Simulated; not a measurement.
## BP monolayer under uniaxial strain along the armchair direction, normal to a, with the width clamped

Aim: how do the optical modes of BP monolayer shift and split under this strain?

Main program and level: unnamed code; DFT LDA, scalar-relativistic, plane waves, PAW; PAW set soft_1.

## (1) Set-up

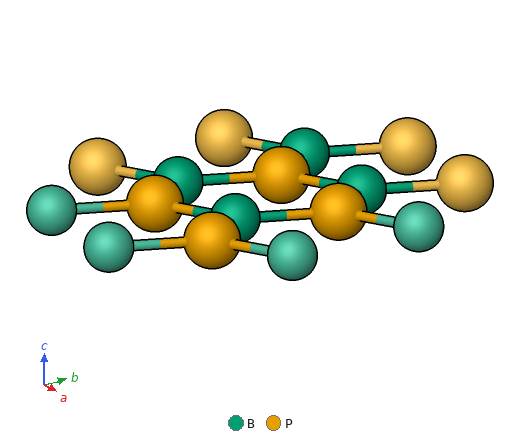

The cell as given, from a free direction (boron teal, phosphorus orange). 2×2×1 cells are drawn. Some periodic images of atoms are drawn too.

The cell holds 2 atoms: 1 B and 1 P. Cell: a = 3.210 Å, b = 3.210 Å, c = 23.800 Å, α = 90.0°, β = 90.0°, γ = 120.0°. Vacuum lies along c. The height across the vacuum is the one that the program set for its solve, not the one typed.

## (2) Relaxation

The cell and atoms are relaxed, since residual forces and stress would shift the frequencies. The program lengthens the typed cell of 20.0 Å along the normal to 23.8 Å, as its cut-off of the electrostatics needs, and moves no atom.

File input.yaml:

```yaml
crystal:
  lattice:
    - [3.21, 0.0, 0.0]
    - [-1.605, 2.77994, 0.0]
    - [0.0, 0.0, 20.0]
  atoms:
    - { symbol: B, position: [0.333333, 0.666667, 0.5] }
    - { symbol: P, position: [0.666667, 0.333333, 0.5] }
  periodic: [true, true, false]
kpoints:
  mp_grid: { grid: [12, 12, 1] }
hamiltonian:
  xc: lda
  pseudopotentials: { kind: paw, paw: { folder: soft_1 }, xc_functional: pbe }
scf:
  occupations: { method: gaussian, width: 0.02 }
output:
  forces: true
  stress: true
  eigenvalues: true
  write_density: true
  write_potential: true
  elf: true
  volumetric_format: npy
relax:
  adjacent_minimum: "off"
  f_tol: 0.005
  max_steps: 80
  cell: { stress_2d_tol: 0.02 }
```

Launch:

```console
> dft run input.yaml --threads 4 --pin off --max-ram 16384MiB --backend cpu --events-out ev --progress --plain --runs-dir out
```

Numbers of over 12 decimals in the logs are rounded to 6 here.

The log of the run:

```text
Warning: crystal.periodic: the lattice vector that does not repeat stood 0.000° off the slab's normal, 20.000 Å along it as the deck builds it. The run solves the slab on a vector along the normal, 23.800 Å long, with every atom where it was (on the deck's vector they left 20.00 Å outside them, and the widest stretch free of ions among them is 0.00 Å). A fractional position that the run reports is one of the run's ce [...]
Warning: the atoms were moved onto the symmetric positions of the space group found under crystal.symmetry.tolerance 1.0e-5 (fractional; no operation is sought that the atoms, as they stand in a round, miss by more than twice it, and no atom is moved by as much as it), and the run uses the moved positions. Before a round's move an operation carried an atom to 3.21e-6 Å from where it should land, the largest such dist [...]
crystal.periodic: the lattice vector that does not repeat stood 0.000° off the slab's normal, 20.000 Å along it as the deck builds it. The run solves the slab on a vector along the normal, 23.800 Å long, with every atom where it was (on the deck's vector they left 20.00 Å outside them, and the widest stretch free of ions among them is 0.00 Å). A fractional position that the run reports is one of the run's cell, which [...]
Engine: dft, aarch64-unknown-linux-gnu
Pseudopotentials: kind: paw
Pseudopotential: B, paw, valence charge 3, recommended cutoff 420 eV (normal), soft_1/B.paw
Pseudopotential: P, paw, valence charge 5, recommended cutoff 420 eV (normal), soft_1/P.paw
Functional definition: SPW92
  exchange = slater_x
  correlation = pw_c
Crystal: 2 atoms, lattice volume = 212.382 Å³
Basis set: ecut = 420 eV, 4207 PW (Γ)
Bands: 8, of which v1, the nominal top of the filled ones, is band 4 counted from 1 (3 counted from 0)
Symmetry: 12 space group operations
Space group: P-6m2 (ITA 187), of the structure as read, at distance tolerance 6.0e-5 Å
k-points: 19 of 144 (time reversal used)
Non-local potential: B, projectors of the file, l = 0: 2, l = 1: 2, l = 2: 1
Non-local potential: P, projectors of the file, l = 0: 2, l = 1: 2, l = 2: 1
PAW form: soft (Blöchl's): semilocal exchange-correlation on the pseudo side does not see the compensation charge
PAW frozen core: B, regenerated for the run's functional, and the local potential with it (the file was generated under x = pbe(κ = 0.804, μ = 0.219515), c = pbe(β = 0.066725))
PAW frozen core: P, regenerated for the run's functional, and the local potential with it (the file was generated under x = pbe(κ = 0.804, μ = 0.219515), c = pbe(β = 0.066725))
PAW one-centre angular grid: B, 110 points (default); XC on 64 Gauss nodes
PAW one-centre angular grid: P, 110 points (default); XC on 64 Gauss nodes
Initial density: superposition of atomic densities (neutral atoms: chi_scale 0, normalization atom)
Initial wavefunctions: pseudopotential atomic-orbital guess
Functional: x = slater, c = lda
SCF iter   1: F=—  HF=-876.459690 eV  |F-HF|=—  |Δ(HF+E_count)|=         —  Δρ=3.08e-2  dr2=2.43e0  ethr=3.10e-3  ⟨swp⟩=12.2  Hψ=2203  notcnv=0
preconditioner: auto → LDOS  [insulator: Δε(μ)=0.025 eV  Ē_g=11.937 eV  σ=0.020 eV  W_gap=0.63  n_scr=10 (ndim 8)  ℏωp=7.2 eV  f_vac=0.770  D(μ)=1.05/eV (n_scr^D=6)  ε∞_Penn≈1.4  β→1.0]
SCF iter   2: F=—  HF=-875.592114 eV  |F-HF|=—  |Δ(HF+E_count)|=   8.68e-1  Δρ=1.03e-2  dr2=1.51e-1  ethr=3.10e-3  ⟨swp⟩=5.2  Hψ=636  notcnv=0
preconditioner: auto → none  [insulator: Δε(μ)=1.031 eV  Ē_g=11.168 eV  σ=0.020 eV  W_gap=1.00  n_scr=10 (ndim 8)  ℏωp=7.2 eV  f_vac=0.786  D(μ)=0.00/eV (n_scr^D=0)  ε∞_Penn≈1.4  β→0.5]
SCF iter   3: F=—  HF=-875.574103 eV  |F-HF|=—  |Δ(HF+E_count)|=   1.80e-2  Δρ=1.76e-3  dr2=3.32e-3  ethr=1.89e-3  ⟨swp⟩=3.1  Hψ=411  notcnv=0
SCF iter   4: F=—  HF=-875.576756 eV  |F-HF|=—  |Δ(HF+E_count)|=   2.65e-3  Δρ=6.35e-4  dr2=1.18e-3  ethr=4.15e-5  ⟨swp⟩=4.6  Hψ=473  notcnv=0
SCF iter   5: F=—  HF=-875.576511 eV  |F-HF|=—  |Δ(HF+E_count)|=   2.45e-4  Δρ=9.75e-5  dr2=9.02e-6  ethr=1.47e-5  ⟨swp⟩=2.5  Hψ=300  notcnv=0
SCF iter   6: F=—  HF=-875.576531 eV  |F-HF|=—  |Δ(HF+E_count)|=   1.96e-5  Δρ=1.07e-5  dr2=1.96e-7  ethr=1.13e-7  ⟨swp⟩=3.3  Hψ=376  notcnv=0
iter 7 did not close the SCF: its close was put off until two iterations running show no level that it waits for move by more than its bar (scf_convergence_deferred on its scf_iter line)
SCF iter   7: F=-875.576532 eV  HF=-875.576532 eV  |F-HF|=5.51e-10  |Δ(HF+E_count)|=   9.41e-7  Δρ=1.20e-6  dr2=1.57e-9  ethr=1.25e-9  ⟨swp⟩=18.8  Hψ=1722  notcnv=0
iter 8 did not close the SCF: its close was put off until two iterations running show no level that it waits for move by more than its bar (scf_convergence_deferred on its scf_iter line)
SCF iter   8: F=-875.576532 eV  HF=-875.576532 eV  |F-HF|=2.14e-11  |Δ(HF+E_count)|=  6.43e-10  Δρ=2.98e-7  dr2=8.66e-11  ethr=1.97e-11  ⟨swp⟩=7.6  Hψ=928  notcnv=0
SCF iter   9: F=-875.576532 eV  HF=-875.576532 eV  |F-HF|=9.09e-13  |Δ(HF+E_count)|=  1.94e-11  Δρ=5.82e-8  dr2=3.31e-12  ethr=1.08e-12  ⟨swp⟩=6.9  Hψ=802  notcnv=0
SCF 1 converged in 9 iterations: F = -875.576532 eV  dr2 = 3.31e-12
  greatest PAW one-centre occupation: 0.763 electrons in one spin orbital (limit 2), on the P atom at site 1 (counted from 0), in its partial waves of l = 0
relax step   1: F+E_penalty+E_count = -875.57653202 eV  Δ(F+E_penalty+E_count) = +0.000e0 eV  max|allowed force component| = 1.480e-16 eV/Å  Δτ_max = 0.0000 Å  P = -1.807 N/m  Ω = 212.382 Å³  fix = [c, alpha, beta]  reactions: c -0.000 N/m  (9 SCF iters, dr2 threshold 1.00e-7 eV, accepted)
Crystal: 2 atoms, lattice volume = 210.459 Å³
Basis set: ecut = 420 eV, 4147 PW (Γ)
Initial density: handed on by an earlier stage of this run
Initial wavefunctions: those handed on with the density
iter 1 solved again at ethr=2.96e-5 eV; its pass at ethr=3.10e-3 eV (dr2=2.37e-3 eV) is discarded
SCF iter   1: F=—  HF=-875.584544 eV  |F-HF|=—  |Δ(HF+E_count)|=         —  Δρ=8.30e-4  dr2=2.26e-3  ethr=2.96e-5  ⟨swp⟩=2.8  Hψ=1680  notcnv=0
preconditioner: auto → none  [insulator: Δε(μ)=0.791 eV  Ē_g=11.276 eV  σ=0.020 eV  W_gap=1.00  n_scr=10 (ndim 8)  ℏωp=7.2 eV  f_vac=0.788  D(μ)=0.00/eV (n_scr^D=0)  ε∞_Penn≈1.4]
SCF iter   2: F=—  HF=-875.583756 eV  |F-HF|=—  |Δ(HF+E_count)|=   7.88e-4  Δρ=2.53e-4  dr2=1.63e-4  ethr=2.82e-5  ⟨swp⟩=2.7  Hψ=302  notcnv=0
SCF iter   3: F=—  HF=-875.583697 eV  |F-HF|=—  |Δ(HF+E_count)|=   5.86e-5  Δρ=7.54e-5  dr2=1.09e-5  ethr=2.04e-6  ⟨swp⟩=3.1  Hψ=271  notcnv=0
[...]
SCF iter   1: F=—  HF=-875.587784 eV  |F-HF|=—  |Δ(HF+E_count)|=         —  Δρ=9.89e-4  dr2=3.15e-3  ethr=4.10e-5  ⟨swp⟩=2.6  Hψ=1692  notcnv=0
preconditioner: auto → none  [insulator: Δε(μ)=0.768 eV  Ē_g=11.340 eV  σ=0.020 eV  W_gap=1.00  n_scr=12 (ndim 8)  ℏωp=7.3 eV  f_vac=0.789  D(μ)=0.00/eV (n_scr^D=0)  ε∞_Penn≈1.4]
SCF iter   2: F=—  HF=-875.586675 eV  |F-HF|=—  |Δ(HF+E_count)|=   1.11e-3  Δρ=2.93e-4  dr2=2.12e-4  ethr=3.94e-5  ⟨swp⟩=3.0  Hψ=316  notcnv=0
SCF iter   3: F=—  HF=-875.586605 eV  |F-HF|=—  |Δ(HF+E_count)|=   6.96e-5  Δρ=8.78e-5  dr2=1.39e-5  ethr=2.65e-6  ⟨swp⟩=2.8  Hψ=259  notcnv=0
SCF iter   4: F=—  HF=-875.586595 eV  |F-HF|=—  |Δ(HF+E_count)|=   1.02e-5  Δρ=2.85e-5  dr2=1.03e-6  ethr=1.74e-7  ⟨swp⟩=2.7  Hψ=253  notcnv=0
iter 5 did not close the SCF: its close was put off until two iterations running show no level that it waits for move by more than its bar (scf_convergence_deferred on its scf_iter line)
SCF iter   5: F=-875.586594 eV  HF=-875.586594 eV  |F-HF|=3.52e-8  |Δ(HF+E_count)|=   3.87e-7  Δρ=5.67e-6  dr2=5.66e-8  ethr=2.50e-9  ⟨swp⟩=17.6  Hψ=1622  notcnv=0
iter 6 did not close the SCF: its close was put off until two iterations running show no level that it waits for move by more than its bar (scf_convergence_deferred on its scf_iter line)
SCF iter   6: F=-875.586594 eV  HF=-875.586594 eV  |F-HF|=1.85e-10  |Δ(HF+E_count)|=   2.12e-8  Δρ=4.78e-7  dr2=3.52e-10  ethr=7.07e-10  ⟨swp⟩=9.4  Hψ=1074  notcnv=0
SCF iter   7: F=-875.586594 eV  HF=-875.586594 eV  |F-HF|=2.05e-12  |Δ(HF+E_count)|=  1.16e-10  Δρ=3.92e-8  dr2=2.75e-12  ethr=4.40e-12  ⟨swp⟩=6.9  Hψ=921  notcnv=0
SCF 3 converged in 7 iterations: F = -875.586594 eV  dr2 = 2.75e-12
  greatest PAW one-centre occupation: 0.766 electrons in one spin orbital (limit 2), on the P atom at site 1 (counted from 0), in its partial waves of l = 0
relax step   3: F+E_penalty+E_count = -875.58659429 eV  Δ(F+E_penalty+E_count) = -2.901e-3 eV  max|allowed force component| = 1.850e-16 eV/Å  Δτ_max = 0.0000 Å  P = +0.042 N/m  Ω = 208.232 Å³  energy of the carried Pulay correction = +2.732e-4 eV  fix = [c, alpha, beta]  reactions: c +0.000 N/m  (7 SCF iters, dr2 threshold 2.00e-7 eV, accepted)
[...]
relax step   4: F+E_penalty+E_count = -875.58659319 eV  Δ(F+E_penalty+E_count) = +1.105e-6 eV  max|allowed force component| = 9.252e-17 eV/Å  Δτ_max = 0.0000 Å  P = -0.001 N/m  Ω = 208.324 Å³  energy of the carried Pulay correction = +2.671e-4 eV  fix = [c, alpha, beta]  reactions: c -0.000 N/m  (4 SCF iters, dr2 threshold 4.49e-9 eV, accepted)
Initial wavefunctions: pseudopotential atomic-orbital guess (no wavefunctions were taken with the density)
iter 1 solved again at ethr=7.43e-6 eV; its pass at ethr=3.10e-3 eV (dr2=5.95e-4 eV) is discarded
SCF iter   1: F=—  HF=-875.586360 eV  |F-HF|=—  |Δ(HF+E_count)|=         —  Δρ=1.20e-5  dr2=4.06e-8  ethr=7.43e-6  ⟨swp⟩=4.0  Hψ=2686  notcnv=0
eigensolver tolerance schedule: the retry pair's looser diagonalisation over-reported the residual by 14634.83 of it (diagonalisation noise at an unbounded share of the residual, at the tolerance the schedule requests for it); recorded, not acted on — ethr = c·dr2/N_el stays at c = 1.0e-1
preconditioner: auto → none  [insulator: Δε(μ)=0.804 eV  Ē_g=11.305 eV  σ=0.020 eV  W_gap=1.00  n_scr=12 (ndim 8)  ℏωp=7.3 eV  f_vac=0.789  D(μ)=0.00/eV (n_scr^D=0)  ε∞_Penn≈1.4]
SCF iter   2: F=—  HF=-875.586354 eV  |F-HF|=—  |Δ(HF+E_count)|=   5.95e-6  Δρ=6.42e-6  dr2=2.03e-8  ethr=5.08e-10  ⟨swp⟩=5.6  Hψ=471  notcnv=0
SCF iter   3: F=—  HF=-875.586354 eV  |F-HF|=—  |Δ(HF+E_count)|=   8.99e-9  Δρ=3.21e-6  dr2=2.56e-9  ethr=2.53e-10  ⟨swp⟩=2.9  Hψ=245  notcnv=0
SCF iter   4: F=—  HF=-875.586354 eV  |F-HF|=—  |Δ(HF+E_count)|=   3.95e-9  Δρ=1.35e-6  dr2=5.62e-10  ethr=3.20e-11  ⟨swp⟩=1.8  Hψ=189  notcnv=0
SCF iter   5: F=—  HF=-875.586354 eV  |F-HF|=—  |Δ(HF+E_count)|=  8.32e-10  Δρ=3.79e-7  dr2=1.66e-10  ethr=7.03e-12  ⟨swp⟩=1.9  Hψ=201  notcnv=0
SCF iter   6: F=—  HF=-875.586354 eV  |F-HF|=—  |Δ(HF+E_count)|=  1.14e-13  Δρ=7.33e-8  dr2=9.74e-12  ethr=2.07e-12  ⟨swp⟩=2.8  Hψ=256  notcnv=0
SCF iter   7: F=-875.586354 eV  HF=-875.586354 eV  |F-HF|=6.82e-13  |Δ(HF+E_count)|=  4.55e-13  Δρ=3.17e-8  dr2=2.14e-12  ethr=1.00e-12  ⟨swp⟩=9.7  Hψ=1007  notcnv=0
SCF 5 converged in 7 iterations: F = -875.586354 eV  dr2 = 2.14e-12
relax step   5: F+E_penalty+E_count = -875.58635391 eV  Δ(F+E_penalty+E_count) = +2.393e-4 eV  max|allowed force component| = 1.758e-16 eV/Å  Δτ_max = 0.0000 Å  P = -0.007 N/m  Ω = 208.324 Å³  fix = [c, alpha, beta]  reactions: c -0.000 N/m  stress off target by 6.91e-3 N/m on what of the cell is left free  SCF on the basis re-selected at this cell (its energy is not comparable with the rows above)  (7 SCF iters)
basis re-selected at this cell: Δ(F+E_penalty+E_count) = +2.393e-4 eV, ΔP = -0.006 N/m vs the last step (what re-selecting the basis moved, of the pressure what is left beyond the Pulay correction that the steps carried, after the strain that the cell walked since its last selection, with what the two solves' SCF thresholds leave and, on support functions, any second-order correction that the steps lacked; it is no m [...]
WARN: The output density's exchange-correlation potential varies sharply where the density is thin. Do not read a vacuum level from v_tot or v_xc, or from such a field of the output density. On a cell that repeats whose density bears no net charge and no dipole along the vacuum's axis use v_es (v_loc + v_h of the components); under efield.dipole_correction with no amplitude use v_es + v_field, which holds any externa [...]
SCF converged after 7 iterations
Free energy (F): -875.586354 eV
Harris-Foulkes:  -875.586354 eV  (|F-HF|=6.82e-13)
Internal energy: -875.586354 eV  (E = F + TS)
E sigma→0 (E₀):  -875.586354 eV
Fermi energy:    -4.863298 eV
--- Per-component energies (eV) ---
  E_band       = -90.797902
  E_kinetic    = 118.875686
  E_local      = -3598.618684  (includes V_loc(G=0)·N_el)
  E_nonlocal   = 42.641276
  E_hartree    = 1728.379249
  E_xc         = -104.303183
  E_vxc        = -99.028654  (∫ρ·V_xc dr)
  E_paw        = -601.563909  (= ΣΔE_a)
  E_vpaw       = -11.426016  (= ΣTr[D̂ρ^β])
  E_aug_tail   = 0.000008  (compensation charges beyond the density's cutoff)
  E_ewald      = 1538.840018
  E_core_change = 0.163186  (= ΣΔE_core)
  E_smearing   = -0.000000  (= −TS)
  E_closure    = 0.000000  (closes the sum)
  Σ components = -875.586354   (vs F -875.586354, Δ=0.00e0)
--- Forces (eV/Å), atoms counted from 1 ---
  atom   1  B      0.00000000     0.00000000     0.00000000
  atom   2  P     -0.00000000     0.00000000     0.00000000
  max |Σ_I F_I| component: 3.89e-16 eV/Å
--- 2D stress c σ (N/m, compression-positive) ---
       -0.006909      -0.000000       0.000000
       -0.000000      -0.006909      -0.000000
        0.000000      -0.000000      -0.000000
  P = ½ c Tr σ = -0.0069 N/m
--- Band table (eV; the first three rows and the last of 19) ---
  k-point 0: bands = ["-19.0630", "-9.5854", "-6.9319", "-6.9319", "-1.5763 (-1.5764°)", "-0.5880", "-0.5880", "-0.2532"]
  k-point 1: bands = ["-18.9556", "-9.4677", "-7.4603", "-7.1420", "-1.4553 (-1.4554°)", "-0.7727 (-0.7727°)", "-0.1501", "-0.1190"]
  k-point 2: bands = ["-18.6363", "-9.1170", "-8.7189", "-7.6265", "-1.2995 (-1.2995°)", "-0.9567 (-0.9567°)", "0.2801", "0.9507"]
  k-point 18: bands = ["-15.5588", "-13.1432", "-11.7202", "-5.2654", "-4.4612", "0.9167", "2.0575", "3.0826"]
  ° read free of the cell's end (the report's vacuum.weakly_bound_levels)
--- Relaxed structure (4 steps of the walk, 4 accepted, 1 SCFs on fresh bases) ---
  F+E_penalty+E_count = -875.58635391 eV   max|allowed force component| = 1.758e-16 eV/Å   (the final SCF, on the basis selected at the relaxed cell)
  cell:  # Å, volume = 208.3243 Å³
    - [3.179188, 0, 0]
    - [-1.589594, 2.753257, 0]
    - [0, 0, 23.8]
  atoms:
    - { symbol: B, position: [0.333333, 0.666667, 0.420168] }
    - { symbol: P, position: [0.666667, 0.333333, 0.420168] }
```

The job ended after 7 s (4 threads of Arm Neoverse V1, shared host; peak memory 0.44 GiB).

Relaxation path:

| step | energy less that of the first step (eV) | largest force component (eV/Å) | volume (Å³) |
| --- | --- | --- | --- |
| 1 | 0.0000 | 0.0000 | 212.38 |
| 2 | -0.0072 | 0.0000 | 210.46 |
| 3 | -0.0101 | 0.0000 | 208.23 |
| 4 | -0.0101 | 0.0000 | 208.32 |
| 5* | -0.0098 | 0.0000 | 208.32 |

Relaxation steps marked * repeat the geometry before them on a plane-wave basis chosen anew for their cell, so energy and pressure can jump there.

Forces are held to the 12 operations that the run works with; a distortion that breaks them can't arise in this run.

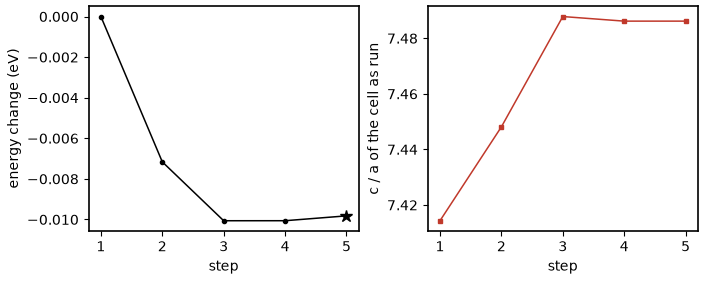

Energy and cell shape along the relaxation. Stars mark steps on a basis chosen anew.

```
cell as run  before  after  change
      a (Å)   3.210  3.179  -1.0 %
      b (Å)   3.210  3.179  -1.0 %
```

Final coordinates:

```
B P
1.0
     3.17919    0.00000    0.00000
    -1.58959    2.75326    0.00000
     0.00000    0.00000   23.80000
B P
1 1
Direct
  0.33333 0.66667 0.42017
  0.66667 0.33333 0.42017
```

Numbers from this step:

- gap on the k-mesh: 0.8042 eV
- area per atom: 4.377 Å²

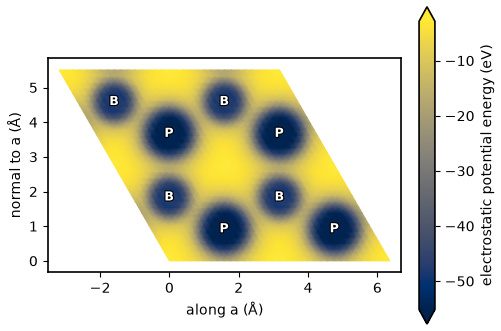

Electrostatic potential energy in the ab plane at fractional z = 0.420, with atoms of B and P within 0.2 Å of it. With pseudopotentials it is smooth inside the atoms' cores, unlike the true potential.

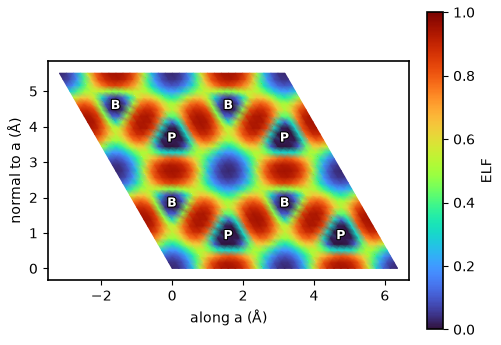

ELF in the ab plane at fractional z = 0.420, with atoms of B and P within 0.2 Å of it. It is the smooth field of the valence electrons, not physical close to the nuclei.

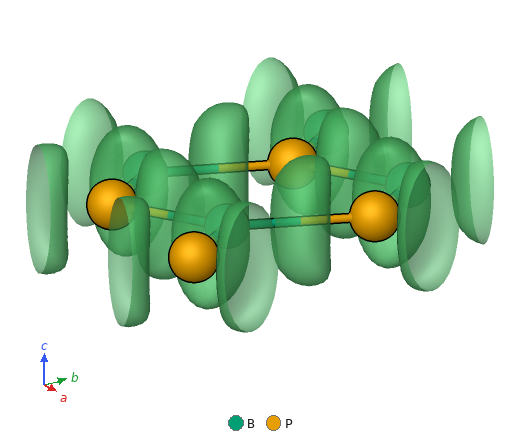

Surface of ELF = 0.85. 2×2×1 cells are drawn.

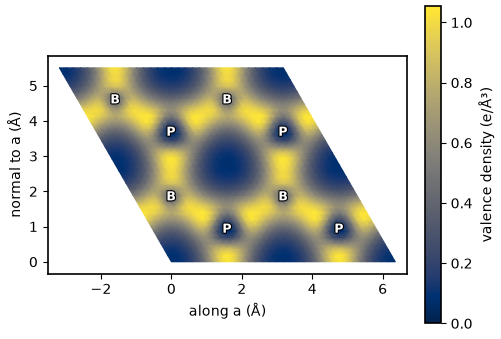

Valence density in the ab plane at fractional z = 0.420, with atoms of B and P within 0.2 Å of it. It is the smooth field of the valence electrons, not physical close to the nuclei.

(Continued in part 2 of 2.)

[Logs are printed without paths, hosts, clocks, repeated set-up lines and the standing remarks that a program may print on its own settings, such as how far it seeks lower states.]

[Hosts, paths, dates, database ids (printed as entryN), source tags and the programs' standing remarks are cut or masked in the printed files.]
